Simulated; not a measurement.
# SiN$_{2}$H$_{4}$: geometry relaxation

- system: SiN$_{2}$H$_{4}$
- method: B3LYP/def2-SVP, RKS

Figures and captions count atoms from 1; the log counts them from 0 in places.

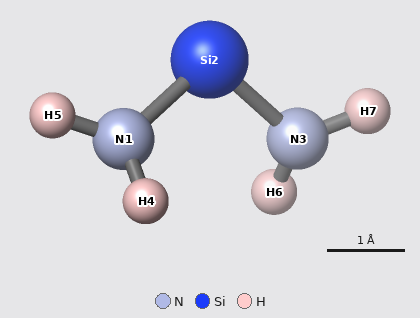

Figure 1. The starting structure (ball-and-stick view, seen at an oblique angle; atoms are numbered from 1 in the order of the input).

Input:
```yaml
crystal:
  periodic: [false, false, false]
  atoms:
    - {symbol: N, position_ang: [-1.027000, 0.622100, -0.768300]}
    - {symbol: Si, position_ang: [0.527700, 0.579900, -0.050700]}
    - {symbol: "N", position_ang: [0.789500, -1.052600, 0.425100]}
    - {symbol: H, position_ang: [-1.817900, 0.144500, -0.364600]}
    - {symbol: H, position_ang: [-1.296600, 1.349400, -1.406800]}
    - {symbol: H, position_ang: [0.730800, -1.794000, -0.255200]}
    - {symbol: H, position_ang: [1.468900, -1.260500, 1.139500]}
basis:
  gaussian: {orbitals: def2-SVP}
hamiltonian: {xc: {name: B3LYP}}
relax: {}
```

Run on 1 thread of Arm Neoverse V1, 24 GiB of memory available, shared host.

Run as:
```bash
dft run input.yaml --threads 1 --pin off --max-ram 3480MiB --events-out events.jsonl --progress --plain --runs-dir runs
```

What the program printed:
```
The last accepted step is kept in runs//last_step.txt (removed where the run ends without a failure and the disk answers)
Functional definition: B3LYP
  name "B3LYP"
  parameter a0 = 0.2
  parameter ax = 0.72
  parameter ac = 0.81
  exchange = (1 - a0 - ax)*slater_x + ax*b88_x + a0*exact_x
  correlation = (1 - ac)*vwn_rpa_c + ac*lyp_c
709 factors; integrals over basis functions are off by at most 2.7e-4 eV
mean field evaluation 1: about -10907.1610 eV, gradient 7.6e1 eV
mean field evaluation 2: about -10885.4675 eV, gradient 1.2e2 eV
mean field evaluation 4: about -10918.7558 eV, gradient 3.7e0 eV
mean field evaluation 8: about -10918.7930 eV, gradient 2.7e-1 eV
mean field -10918.79319405 eV, -401.2582488574 hartree, gradient 3.6e-5 eV, S^2 0.000000; 0 other end points of the search recorded, 0 dependent functions left out
the calculation of the forces begins
reference -10918.79341339 eV, -401.2582569181 hartree; 16, 16 occupied and 50, 50 virtual orbitals, 709 factors
relax step   1: F+E_penalty+E_count = -10918.79319405 eV  Δ(F+E_penalty+E_count) = +0.000e0 eV  max|allowed force component| = 1.384e0 eV/Å  Δτ_max = 0.0000 Å  (24 SCF iters, accepted)
these checks for a lower state are left out or cut short: starts, cluster_reference, orbital_swaps, neighbouring_geometries, increment
709 factors; integrals over basis functions are off by at most 2.9e-4 eV
mean field evaluation 16: about -10918.7520 eV, gradient 9.1e0 eV
mean field -10919.04754658 eV, -401.2675961406 hartree, gradient 1.7e-5 eV, S^2 0.000000; 0 other end points of the search recorded, 0 dependent functions left out
the calculation of the forces begins
reference -10919.04776552 eV, -401.2676041864 hartree; 16, 16 occupied and 50, 50 virtual orbitals, 709 factors
relax step   2: F+E_penalty+E_count = -10919.04754658 eV  Δ(F+E_penalty+E_count) = -2.544e-1 eV  max|allowed force component| = 6.425e-1 eV/Å  Δτ_max = 0.1957 Å  (26 SCF iters, accepted)
these checks for a lower state are left out or cut short: starts, cluster_reference, orbital_swaps, neighbouring_geometries, increment
709 factors; integrals over basis functions are off by at most 2.9e-4 eV
mean field -10919.17326894 eV, -401.2722163521 hartree, gradient 1.7e-5 eV, S^2 0.000000; 0 other end points of the search recorded, 0 dependent functions left out
the calculation of the forces begins
reference -10919.17348659 eV, -401.2722243507 hartree; 16, 16 occupied and 50, 50 virtual orbitals, 709 factors
relax step   3: F+E_penalty+E_count = -10919.17326894 eV  Δ(F+E_penalty+E_count) = -1.257e-1 eV  max|allowed force component| = 6.839e-1 eV/Å  Δτ_max = 0.1968 Å  (26 SCF iters, accepted)
these checks for a lower state are left out or cut short: starts, cluster_reference, orbital_swaps, neighbouring_geometries, increment
709 factors; integrals over basis functions are off by at most 3.3e-4 eV
mean field evaluation 32: about -10919.2549 eV, gradient 2.5e-1 eV
mean field -10919.25542628 eV, -401.2752355785 hartree, gradient 2.4e-5 eV, S^2 0.000000; 0 other end points of the search recorded, 0 dependent functions left out
the calculation of the forces begins
reference -10919.25564523 eV, -401.2752436248 hartree; 16, 16 occupied and 50, 50 virtual orbitals, 709 factors
relax step   4: F+E_penalty+E_count = -10919.25542628 eV  Δ(F+E_penalty+E_count) = -8.216e-2 eV  max|allowed force component| = 2.808e-1 eV/Å  Δτ_max = 0.1998 Å  (26 SCF iters, accepted)
these checks for a lower state are left out or cut short: starts, cluster_reference, orbital_swaps, neighbouring_geometries, increment
709 factors; integrals over basis functions are off by at most 3.5e-4 eV
mean field -10919.25438354 eV, -401.2751972587 hartree, gradient 2.2e-5 eV, S^2 0.000000; 0 other end points of the search recorded, 0 dependent functions left out
the calculation of the forces begins
reference -10919.25460224 eV, -401.2752052958 hartree; 16, 16 occupied and 50, 50 virtual orbitals, 709 factors
relax step   5: F+E_penalty+E_count = -10919.25438354 eV  Δ(F+E_penalty+E_count) = +1.043e-3 eV  max|allowed force component| = 4.080e-1 eV/Å  Δτ_max = 0.1514 Å  (26 SCF iters, rejected (line search))
these checks for a lower state are left out or cut short: starts, cluster_reference, orbital_swaps, neighbouring_geometries, increment
709 factors; integrals over basis functions are off by at most 3.4e-4 eV
mean field -10919.27735506 eV, -401.2760414466 hartree, gradient 6.1e-5 eV, S^2 0.000000; 0 other end points of the search recorded, 0 dependent functions left out
the calculation of the forces begins
reference -10919.27757433 eV, -401.2760495046 hartree; 16, 16 occupied and 50, 50 virtual orbitals, 709 factors
relax step   6: F+E_penalty+E_count = -10919.27735506 eV  Δ(F+E_penalty+E_count) = -2.193e-2 eV  max|allowed force component| = 2.447e-1 eV/Å  Δτ_max = 0.0726 Å  (24 SCF iters, accepted)
these checks for a lower state are left out or cut short: starts, cluster_reference, orbital_swaps, neighbouring_geometries, increment
709 factors; integrals over basis functions are off by at most 3.5e-4 eV
mean field -10919.28518667 eV, -401.2763292529 hartree, gradient 6.9e-5 eV, S^2 0.000000; 0 other end points of the search recorded, 0 dependent functions left out
the calculation of the forces begins
reference -10919.28540656 eV, -401.2763373336 hartree; 16, 16 occupied and 50, 50 virtual orbitals, 709 factors
relax step   7: F+E_penalty+E_count = -10919.28518667 eV  Δ(F+E_penalty+E_count) = -7.832e-3 eV  max|allowed force component| = 6.265e-2 eV/Å  Δτ_max = 0.0997 Å  (24 SCF iters, accepted)
these checks for a lower state are left out or cut short: starts, cluster_reference, orbital_swaps, neighbouring_geometries, increment
709 factors; integrals over basis functions are off by at most 3.6e-4 eV
mean field -10919.28569167 eV, -401.2763478113 hartree, gradient 2.5e-5 eV, S^2 0.000000; 0 other end points of the search recorded, 0 dependent functions left out
the calculation of the forces begins
reference -10919.28591146 eV, -401.2763558885 hartree; 16, 16 occupied and 50, 50 virtual orbitals, 709 factors
relax step   8: F+E_penalty+E_count = -10919.28569167 eV  Δ(F+E_penalty+E_count) = -5.050e-4 eV  max|allowed force component| = 1.619e-2 eV/Å  Δτ_max = 0.0083 Å  (24 SCF iters, accepted)
these checks for a lower state are left out or cut short: starts, cluster_reference, orbital_swaps, neighbouring_geometries, increment
709 factors; integrals over basis functions are off by at most 3.6e-4 eV
mean field -10919.28571164 eV, -401.2763485451 hartree, gradient 2.5e-5 eV, S^2 0.000000; 0 other end points of the search recorded, 0 dependent functions left out
the calculation of the forces begins
reference -10919.28593139 eV, -401.2763566209 hartree; 16, 16 occupied and 50, 50 virtual orbitals, 709 factors
relax step   9: F+E_penalty+E_count = -10919.28571164 eV  Δ(F+E_penalty+E_count) = -1.997e-5 eV  max|allowed force component| = 1.032e-2 eV/Å  Δτ_max = 0.0015 Å  (18 SCF iters, accepted)
these checks for a lower state are left out or cut short: starts, cluster_reference, orbital_swaps, neighbouring_geometries, increment
709 factors; integrals over basis functions are off by at most 3.6e-4 eV
mean field evaluation 64: about -10919.2857 eV, gradient 1.0e-1 eV
mean field -10919.28572700 eV, -401.2763491096 hartree, gradient 3.3e-5 eV, S^2 0.000000; 0 other end points of the search recorded, 0 dependent functions left out
the calculation of the forces begins
reference -10919.28594667 eV, -401.2763571823 hartree; 16, 16 occupied and 50, 50 virtual orbitals, 709 factors
relax step  10: F+E_penalty+E_count = -10919.28572700 eV  Δ(F+E_penalty+E_count) = -1.536e-5 eV  max|allowed force component| = 2.388e-3 eV/Å  Δτ_max = 0.0028 Å  (18 SCF iters, accepted)
```

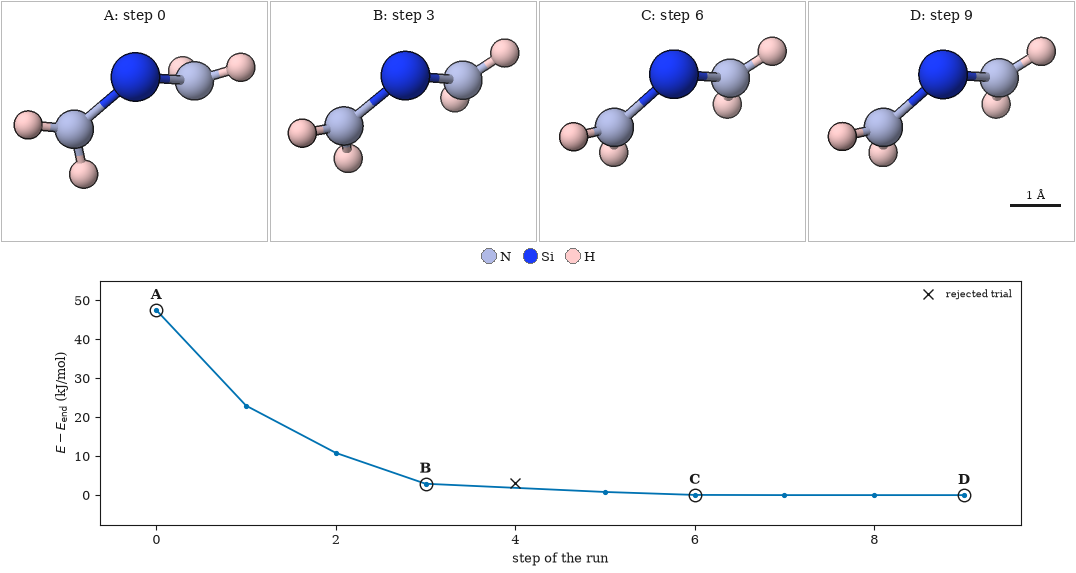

Figure 2. Frames of the relaxation (ball-and-stick view, seen at a tilt) above the curves, on which the letters mark them (the first geometry is step 0 here and step 1 in the log).

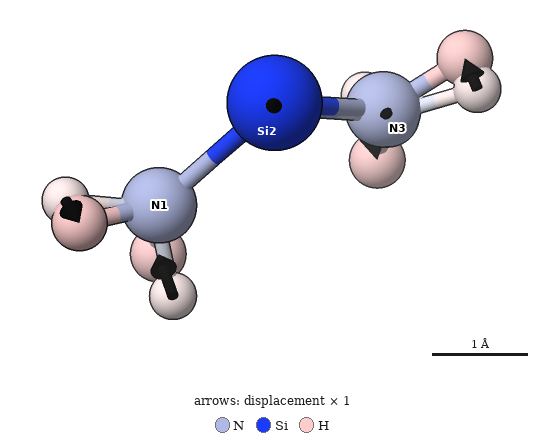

Figure 3. Start (faint) and end (solid) with the displacements as black arrows, at true length (ball-and-stick view, seen at a tilt). The two geometries are laid on each other by the best rigid fit. The energy falls by 47.5 kJ/mol in 9 geometry steps. The largest force component goes from 1.4 to 0.0024 eV/Å. The line search rejected the trial step at point 4 (counted from 0) and went back. H6 moves most after the best rigid fit: 0.71 Å. By element the largest moves are H 0.71 Å, Si 0.15 Å, N 0.10 Å. Distances before and after: N1–Si2 1.713 → 1.735 Å, Si2–N3 1.720 → 1.735 Å, N1–H5 1.005 → 1.015 Å, N1–H4 1.008 → 1.018 Å. Among the angles that change: Si2–N3–H6 120.2° → 128.2°, Si2–N1–H4 122.2° → 128.2°, N1–Si2–N3 106.1° → 100.2°. (Atoms are counted from 1 in the order of the input.)

```
709 factors; integrals over basis functions are off by at most 3.6e-4 eV
mean field -10919.28572700 eV, -401.2763491096 hartree, gradient 3.3e-5 eV, S^2 0.000000; 1 other end points of the search recorded, 0 dependent functions left out
the calculation of the forces begins
reference -10919.28594667 eV, -401.2763571823 hartree; 16, 16 occupied and 50, 50 virtual orbitals, 709 factors
Total energy: -10919.28594667 eV, -401.2763571823 hartree
Atom 0 at    -0.966560     0.622673    -0.750159 Å, force    -0.001388     0.002388    -0.001088 eV/Å
Atom 1 at     0.596621     0.700178    -0.002201 Å, force     0.000307     0.000370     0.000105 eV/Å
Atom 2 at     0.828879    -0.972368     0.394814 Å, force     0.002037    -0.001065     0.001409 eV/Å
Atom 3 at    -1.554770    -0.195623    -0.897031 Å, force     0.000463    -0.001621     0.000179 eV/Å
Atom 4 at    -1.406956     1.464674    -1.107862 Å, force    -0.000006    -0.000094     0.000154 eV/Å
Atom 5 at     0.199934    -1.754250     0.220854 Å, force    -0.001409    -0.000018    -0.000409 eV/Å
Atom 6 at     1.678252    -1.276483     0.860586 Å, force    -0.000004     0.000040    -0.000350 eV/Å
Dipole moment:    -0.286132    -0.376158    -0.075346 e Å
```

Trajectory as extended XYZ (Å, eV, eV/Å), 10 frames, from step=1 to step=10:
```
7
Properties=species:S:1:pos:R:3:forces:R:3 step=1 energy=-10918.79319
N    -1.0270    0.6221   -0.7683   -0.0295  -0.6133   0.0151
Si    0.5277    0.5799   -0.0507    1.1036   1.3839   0.2212
N     0.7895   -1.0526    0.4251   -0.5004  -0.1309   0.0407
H    -1.8179    0.1445   -0.3646   -0.4288  -0.5200  -0.1924
H    -1.2966    1.3494   -1.4068   -0.1700   0.5162  -0.1152
H     0.7308   -1.7940   -0.2552   -0.4077  -0.6017  -0.0941
H     1.4689   -1.2605    1.1395    0.4328  -0.0342   0.1247
7
Properties=species:S:1:pos:R:3:forces:R:3 step=2 energy=-10919.04755
N    -0.9879    0.6139   -0.7751   -0.5303  -0.4361   0.1051
Si    0.5760    0.6423   -0.0410    0.4107   0.5701   0.1281
N     0.7758   -1.0120    0.4434   -0.1107  -0.5782  -0.3752
H    -1.7517   -0.0085   -0.4671    0.4125   0.2263  -0.4733
H    -1.3165    1.3999   -1.3350   -0.0469  -0.1011   0.2222
H     0.5465   -1.7963   -0.1900   -0.0911   0.3408   0.6425
H     1.5331   -1.2504    1.0838   -0.0442  -0.0218  -0.2493
7
Properties=species:S:1:pos:R:3:forces:R:3 step=3 energy=-10919.17327
N    -0.9610    0.6100   -0.7761   -0.4050  -0.3094   0.1035
Si    0.6017    0.6898   -0.0207   -0.0097  -0.0204   0.0637
N     0.7791   -0.9805    0.4505   -0.0714  -0.5081  -0.4475
H    -1.6729   -0.1189   -0.5909    0.4775   0.4848  -0.3283
H    -1.3432    1.4230   -1.2615   -0.0128  -0.2315   0.1772
H     0.3795   -1.7764   -0.0878    0.2550   0.6087   0.6839
H     1.5922   -1.2581    1.0055   -0.2337  -0.0240  -0.2524
7
Properties=species:S:1:pos:R:3:forces:R:3 step=4 energy=-10919.25543
N    -0.9591    0.6130   -0.7947   -0.1111   0.0338   0.0721
Si    0.5791    0.6863    0.0057    0.1181   0.1025   0.0167
N     0.8039   -0.9787    0.4475    0.0246  -0.1165  -0.1434
H    -1.6266   -0.1596   -0.7547    0.0584   0.1368  -0.1567
H    -1.3698    1.4667   -1.1772    0.0381  -0.2807   0.1153
H     0.2773   -1.7782    0.0839    0.1353   0.1260   0.2151
H     1.6707   -1.2607    0.9085   -0.2635  -0.0019  -0.1191
7
Properties=species:S:1:pos:R:3:forces:R:3 step=5 energy=-10919.25438 accepted=F
N    -0.9470    0.6303   -0.7354   -0.3428   0.2163  -0.2305
Si    0.6211    0.7343    0.0043   -0.0603  -0.0982  -0.0043
N     0.8298   -0.9456    0.3960    0.2611  -0.3593   0.1732
H    -1.5267   -0.1939   -0.8632    0.0679  -0.2972   0.0861
H    -1.4492    1.4200   -1.1402    0.3410   0.0962   0.1639
H     0.2022   -1.7181    0.1908   -0.2831   0.0342  -0.1298
H     1.6451   -1.3382    0.8665    0.0162   0.4080  -0.0586
7
Properties=species:S:1:pos:R:3:forces:R:3 step=6 energy=-10919.27736
N    -0.9612    0.6234   -0.7632   -0.1575  -0.1708   0.0139
Si    0.5952    0.7021    0.0021    0.0131   0.0181  -0.0055
N     0.8231   -0.9689    0.4132   -0.1173  -0.2447  -0.0919
H    -1.5920   -0.1816   -0.8146    0.1600   0.1790  -0.0449
H    -1.3921    1.4574   -1.1543    0.0344  -0.0509   0.0510
H     0.2385   -1.7656    0.1401    0.1334   0.2195   0.1231
H     1.6638   -1.2779    0.8956   -0.0661   0.0498  -0.0458
7
Properties=species:S:1:pos:R:3:forces:R:3 step=7 energy=-10919.28519
N    -0.9669    0.6215   -0.7514    0.0052   0.0330  -0.0111
Si    0.6003    0.6997   -0.0090   -0.0579  -0.0626   0.0101
N     0.8242   -0.9722    0.4021    0.0425   0.0065  -0.0126
H    -1.5546   -0.1967   -0.9058    0.0199   0.0322   0.0176
H    -1.4083    1.4682   -1.0990    0.0056  -0.0388  -0.0047
H     0.2002   -1.7580    0.2236    0.0156   0.0358   0.0136
H     1.6805   -1.2736    0.8585   -0.0308  -0.0061  -0.0130
7
Properties=species:S:1:pos:R:3:forces:R:3 step=8 energy=-10919.28569
N    -0.9676    0.6232   -0.7513    0.0153  -0.0072   0.0097
Si    0.5960    0.6993   -0.0025   -0.0112  -0.0152  -0.0026
N     0.8294   -0.9735    0.3957   -0.0087   0.0162  -0.0080
H    -1.5571   -0.1939   -0.9000    0.0039  -0.0019   0.0026
H    -1.4070    1.4665   -1.1069   -0.0014   0.0052  -0.0026
H     0.2018   -1.7570    0.2236   -0.0031   0.0038  -0.0024
H     1.6800   -1.2758    0.8602    0.0052  -0.0009   0.0032
7
Properties=species:S:1:pos:R:3:forces:R:3 step=9 energy=-10919.28571
N    -0.9673    0.6230   -0.7507    0.0078  -0.0015   0.0044
Si    0.5962    0.6997   -0.0023   -0.0076  -0.0103  -0.0021
N     0.8293   -0.9731    0.3953   -0.0027   0.0083  -0.0028
H    -1.5565   -0.1944   -0.8988    0.0034  -0.0018   0.0019
H    -1.4069    1.4658   -1.1076    0.0003   0.0014  -0.0002
H     0.2012   -1.7561    0.2226   -0.0023   0.0033  -0.0018
H     1.6794   -1.2760    0.8605    0.0011   0.0006   0.0005
7
Properties=species:S:1:pos:R:3:forces:R:3 step=10 energy=-10919.28573
N    -0.9666    0.6227   -0.7502   -0.0014   0.0024  -0.0011
Si    0.5966    0.7002   -0.0022    0.0003   0.0004   0.0001
N     0.8289   -0.9724    0.3948    0.0020  -0.0011   0.0014
H    -1.5548   -0.1956   -0.8970    0.0005  -0.0016   0.0002
H    -1.4070    1.4647   -1.1079    0.0000  -0.0001   0.0002
H     0.1999   -1.7543    0.2209   -0.0014   0.0000  -0.0004
H     1.6783   -1.2765    0.8606    0.0000   0.0000  -0.0003
```

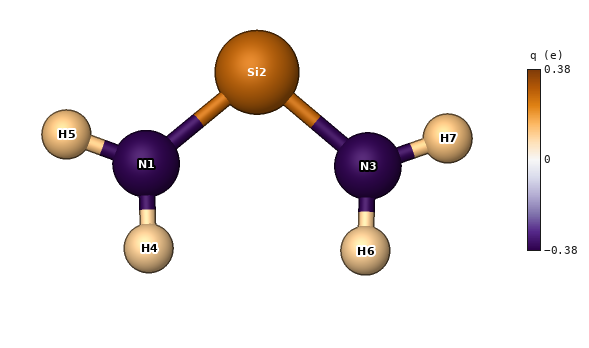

Figure 4. Mulliken charges, as the colour of each atom (ball-and-stick view, seen on its broad side; atoms are numbered from 1 in the order of the input). By element: N −0.37, Si +0.28 and H +0.10 to +0.12 e.

Key numbers:

- outcome: converged
- total energy: −401.276357 hartree
- basis functions: 66
- largest force: 0.003 eV/Å
- SCF solution under orbital rotations: stable
- dipole moment: 2.30 D
- wall time: 18 s
- peak memory: 0.12 GiB
